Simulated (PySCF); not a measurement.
# One shape, several levels: C2H8N2Si (SMILES C=N[SiH](C)N)

We compute a comparison of 6 runs (HF/STO-3G, HF/3-21G, B3LYP/6-31G*, TPSSh/pcseg-1, B3LYP/aug-cc-pVDZ) of C2H8N2Si. Input form: a Python script.

The results are computed with PySCF 2.14.0.

**1. Starting point**

C2H8N2Si: 13 atoms, total charge 0, spin state singlet. SMILES: `C=N[SiH](C)N`. Geometry: relaxed at GFN2-xTB. This is one conformer, not always the lowest.

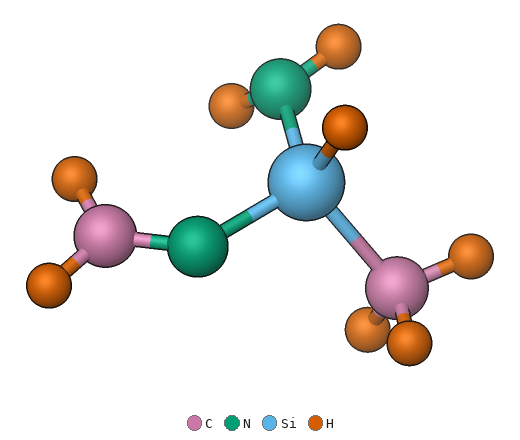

Viewed from a chosen angle; carbon pink, nitrogen teal, silicon blue, hydrogen orange.

**2. Energy and gradient at HF/STO-3G (run 1)**

job.py

```python
import pyscf.grad
from pyscf import gto

molecule = gto.M(
    atom=[
    ('C', (-2.201390, 0.523230, 0.560960)),
    ('N', (-1.406560, -0.328660, 0.119920)),
    ('Si', (0.307500, -0.511770, 0.286020)),
    ('C', (0.935470, -0.720840, -1.497750)),
    ('N', (1.044170, 0.774210, 1.185830)),
    ('H', (-3.260890, 0.433700, 0.332470)),
    ('H', (-1.921620, 1.381740, 1.179930)),
    ('H', (0.503000, -1.719800, 1.085380)),
    ('H', (0.774320, 0.171080, -2.097460)),
    ('H', (2.000110, -0.934850, -1.504590)),
    ('H', (0.431330, -1.543320, -1.992920)),
    ('H', (0.757090, 1.720870, 0.993150)),
    ('H', (2.037470, 0.754420, 1.349060)),
],
    max_memory=1860,
    verbose=4,
    basis='sto-3g',
    charge=0,
)

mf = molecule.RHF()
mf.conv_tol = 1e-10
mf.kernel()
if not mf.converged:
    mf = mf.newton().run(mf.mo_coeff, mf.mo_occ)

e_tot = mf.e_tot
print('Final energy', e_tot)
grad = mf.Gradients().kernel()
mf.analyze()
```

Command:

```
$ OMP_NUM_THREADS=1 python job.py
```

What it wrote:

```text
PySCF version 2.14.0

[... 67 lines left out ...]
converged SCF energy = -472.554598770624
[... 15 lines left out ...]
One-electron Energy =                -1110.268970862730384
[... 5 lines left out ...]
MO #1   energy= -68.0403722402037  occ= 2
[... 3 lines left out ...]
MO #5   energy= -10.9926589641058  occ= 2
[... 3 lines left out ...]
MO #9   energy= -4.03605891356908  occ= 2
[... 3 lines left out ...]
MO #13  energy= -0.775501292559483 occ= 2
[... 3 lines left out ...]
MO #17  energy= -0.535697194819983 occ= 2
[... 3 lines left out ...]
MO #21  energy= -0.435413677122028 occ= 2
[... 3 lines left out ...]
MO #25  energy= 0.312265475063438  occ= 0
[... 3 lines left out ...]
MO #29  energy= 0.598782106483213  occ= 0
[... 3 lines left out ...]
MO #33  energy= 0.762639767687814  occ= 0
[... 3 lines left out ...]
MO #37  energy= 1.06217680716851   occ= 0
[... 14 lines left out ...]
pop of  2 Si 3s           1.04469
pop of  2 Si 2px          1.99911
pop of  2 Si 2py          1.99903
pop of  2 Si 2pz          1.99895
pop of  2 Si 3px          0.62339
pop of  2 Si 3py          0.72017
pop of  2 Si 3pz          0.73966
pop of  3 C 1s            1.99977
pop of  3 C 2s            1.06005
pop of  3 C 2px           1.04847
pop of  3 C 2py           1.04349
pop of  3 C 2pz           1.12537
pop of  4 N 1s            1.99986
pop of  4 N 2s            1.33526
pop of  4 N 2px           1.20190
pop of  4 N 2py           1.15354
pop of  4 N 2pz           1.76931
pop of  5 H 1s            0.97662
pop of  6 H 1s            0.99047
pop of  7 H 1s            1.15005
pop of  8 H 1s            0.96875
pop of  9 H 1s            0.97157
pop of  10 H 1s           0.96159
pop of  11 H 1s           0.89969
pop of  12 H 1s           0.89527
 ** Mulliken atomic charges  **
charge of    0C =      0.00813
charge of    1N =     -0.33222
charge of    2Si =      0.87512
charge of    3C =     -0.27716
charge of    4N =     -0.45987
charge of    5H =      0.02338
charge of    6H =      0.00953
charge of    7H =     -0.15005
charge of    8H =      0.03125
charge of    9H =      0.02843
charge of   10H =      0.03841
charge of   11H =      0.10031
charge of   12H =      0.10473
Dipole moment(X, Y, Z, Debye):  1.45469,  1.13517, -0.27140
```

Run time: 6.3 s. Hardware: 1 thread of Intel Xeon at 2.50GHz (Skylake/Cascade Lake), shared host; peak memory 0.12 GiB.

**3. Energy and forces at HF/3-21G (run 2)**

run.py

```python
from pyscf import gto

mol = gto.Mole()
mol.atom = '''
C       -2.201390       0.523230       0.560960
N       -1.406560      -0.328660       0.119920
Si       0.307500      -0.511770       0.286020
C        0.935470      -0.720840      -1.497750
N        1.044170       0.774210       1.185830
H       -3.260890       0.433700       0.332470
H       -1.921620       1.381740       1.179930
H        0.503000      -1.719800       1.085380
H        0.774320       0.171080      -2.097460
H        2.000110      -0.934850      -1.504590
H        0.431330      -1.543320      -1.992920
H        0.757090       1.720870       0.993150
H        2.037470       0.754420       1.349060
'''
mol.spin = 0
mol.basis = '3-21g'
mol.verbose = 4
mol.max_memory = 1860
mol.charge = 0
mol.build()

hf = mol.RHF()
hf.conv_tol = 1e-10
hf.kernel()
if not hf.converged:
    hf = hf.newton().run(hf.mo_coeff, hf.mo_occ)

etot = hf.e_tot
print('E(%s) = %.9f' % ('HF', etot))
grad = hf.nuc_grad_method().kernel()
dip = hf.dip_moment()
pop, q = hf.mulliken_pop()
```

Command:

```
$ OMP_NUM_THREADS=1 python run.py
```

What it wrote:

```text
PySCF version 2.14.0

[... 71 lines left out ...]
converged SCF energy = -475.674125999387
[... 12 lines left out ...]
Dipole moment(X, Y, Z, Debye):  1.11042,  2.40370, -0.11630
[... 40 lines left out ...]
pop of  3 C 3pz           0.73953
pop of  4 N 1s            1.98682
pop of  4 N 2s            0.35217
pop of  4 N 3s            1.34454
pop of  4 N 2px           0.56517
pop of  4 N 2py           0.55827
pop of  4 N 2pz           0.70574
pop of  4 N 3px           0.76010
pop of  4 N 3py           0.74878
pop of  4 N 3pz           1.06123
pop of  5 H 1s            0.48387
pop of  5 H 2s            0.31562
pop of  6 H 1s            0.48158
pop of  6 H 2s            0.34794
pop of  7 H 1s            0.44494
pop of  7 H 2s            0.80594
pop of  8 H 1s            0.45978
pop of  8 H 2s            0.32659
pop of  9 H 1s            0.46247
pop of  9 H 2s            0.33395
pop of  10 H 1s           0.45856
pop of  10 H 2s           0.30846
pop of  11 H 1s           0.44319
pop of  11 H 2s           0.24300
pop of  12 H 1s           0.44102
pop of  12 H 2s           0.23460
 ** Mulliken atomic charges  **
charge of    0C =     -0.05022
charge of    1N =     -0.81003
charge of    2Si =      1.62936
charge of    3C =     -1.09481
charge of    4N =     -1.08282
charge of    5H =      0.20052
charge of    6H =      0.17049
charge of    7H =     -0.25088
charge of    8H =      0.21363
charge of    9H =      0.20358
charge of   10H =      0.23298
charge of   11H =      0.31381
charge of   12H =      0.32438
```

Run time: 6.3 s. Hardware: 1 thread of Intel Xeon at 2.50GHz (Skylake/Cascade Lake), shared host; peak memory 0.14 GiB.

Runs 3 to 5 aren't shown in full; the table further down has their settings and results.

**4. Energy and gradient at B3LYP/aug-cc-pVDZ (run 6)**

run.py

```python
# C=N[SiH](C)N
import pyscf.grad
from pyscf import gto, dft

mol = gto.Mole()
mol.atom = '''
C     -2.201390     0.523230     0.560960
N     -1.406560    -0.328660     0.119920
Si     0.307500    -0.511770     0.286020
C      0.935470    -0.720840    -1.497750
N      1.044170     0.774210     1.185830
H     -3.260890     0.433700     0.332470
H     -1.921620     1.381740     1.179930
H      0.503000    -1.719800     1.085380
H      0.774320     0.171080    -2.097460
H      2.000110    -0.934850    -1.504590
H      0.431330    -1.543320    -1.992920
H      0.757090     1.720870     0.993150
H      2.037470     0.754420     1.349060
'''
mol.max_memory = 1860
mol.charge = 0
mol.spin = 0
mol.verbose = 4
mol.basis = 'aug-cc-pvdz'
mol.build()

mf = dft.RKS(mol)
mf.xc = 'b3lyp'
mf.conv_tol = 1e-10
mf.grids.level = 5
mf.kernel()
if not mf.converged:
    mf = mf.newton().run(mf.mo_coeff, mf.mo_occ)

etot = mf.e_tot
print(f'total energy: {etot:.8f} hartree')
grad = mf.Gradients().kernel()
mf.analyze()
```

Command:

```
$ OMP_NUM_THREADS=1 python run.py
```

What it wrote:

```text
PySCF version 2.14.0

[... 109 lines left out ...]
MO #4   energy= -10.238851289023   occ= 2
[... 16 lines left out ...]
MO #21  energy= -0.356727083916312 occ= 2
[... 16 lines left out ...]
MO #38  energy= 0.0829787925184164 occ= 0
[... 16 lines left out ...]
MO #55  energy= 0.189048109016955  occ= 0
[... 16 lines left out ...]
MO #72  energy= 0.364652400227815  occ= 0
[... 16 lines left out ...]
MO #89  energy= 0.507480019768429  occ= 0
[... 16 lines left out ...]
MO #106 energy= 0.677045337376791  occ= 0
[... 16 lines left out ...]
MO #123 energy= 0.975463389347435  occ= 0
[... 16 lines left out ...]
MO #140 energy= 1.43454439734905   occ= 0
[... 16 lines left out ...]
MO #157 energy= 1.87325301937873   occ= 0
[... 16 lines left out ...]
MO #174 energy= 2.28454209972075   occ= 0
[... 16 lines left out ...]
MO #191 energy= 3.20063318711976   occ= 0
[... 168 lines left out ...]
pop of  10 H 3s           0.00137
pop of  10 H 2px          0.00053
pop of  10 H 2py          0.00074
pop of  10 H 2pz          0.00066
pop of  10 H 3px          0.00069
pop of  10 H 3py          0.00026
pop of  10 H 3pz          0.00053
pop of  11 H 1s           0.76496
pop of  11 H 2s           0.00421
pop of  11 H 3s           0.00250
pop of  11 H 2px          0.00104
pop of  11 H 2py          0.00159
pop of  11 H 2pz          0.00592
pop of  11 H 3px          0.00070
pop of  11 H 3py          0.00014
pop of  11 H 3pz          0.00256
pop of  12 H 1s           0.75669
pop of  12 H 2s           0.00453
pop of  12 H 3s           0.00230
pop of  12 H 2px          0.00216
pop of  12 H 2py          0.00047
pop of  12 H 2pz          0.00598
pop of  12 H 3px          0.00053
pop of  12 H 3py          0.00078
pop of  12 H 3pz          0.00222
 ** Mulliken atomic charges  **
charge of    0C =     -0.02789
charge of    1N =     -0.46028
charge of    2Si =      0.98554
charge of    3C =     -0.59252
charge of    4N =     -0.73972
charge of    5H =      0.10065
charge of    6H =      0.06875
charge of    7H =     -0.13107
charge of    8H =      0.11651
charge of    9H =      0.11396
charge of   10H =      0.12537
charge of   11H =      0.21637
charge of   12H =      0.22433
Dipole moment(X, Y, Z, Debye):  0.70372,  1.79340, -0.05999
```

Run time: 6 min. Hardware: 1 thread of Intel Xeon at 2.50GHz (Skylake/Cascade Lake), shared host; peak memory 2.9 GiB.

**5. Overview of the runs**

```csv
run,level,integration grid,Cartesian functions,energy (Eh),dipole moment (D),HOMO energy (eV),LUMO energy (eV),wall time
1,HF/STO-3G,–,no,-472.554599,1.87,-7.86,8.50,6.3 s
2,HF/3-21G,–,no,-475.674126,2.65,-10.02,4.31,6.3 s
3,B3LYP/6-31G* (spherical functions),5,no,-480.042396,2.23,-6.39,-0.43,93 s
4,B3LYP/6-31G* (Cartesian functions),5,yes,-480.047985,2.23,-6.40,-0.44,95 s
5,TPSSh/pcseg-1,5,no,-480.026993,2.20,-6.13,-1.08,3.6 min
6,B3LYP/aug-cc-pVDZ,5,no,-480.090767,1.93,-6.68,-1.02,6 min
```

**6. Summary of results**

```
                       quantity          value
            run 6: total energy  -480.09077 Eh
           run 6: dipole moment         1.93 D
             run 6: HOMO energy       -6.68 eV
             run 6: LUMO energy       -1.02 eV
           run 6: HOMO–LUMO gap        5.66 eV
run 6: largest force on an atom     1.132 eV/Å
```

**Reading.** The dipole moment (its size) runs from 1.87 D (HF/STO-3G) to 2.65 D (HF/3-21G). The HOMO–LUMO gap runs from 5.06 eV (TPSSh/pcseg-1) to 16.35 eV (HF/STO-3G). The two ends differ in method and basis. Totals of different functionals can't be ranked against each other. In run 1 the basis is minimal, so the values are rough. All runs together took 13 min, the longest 6 min.
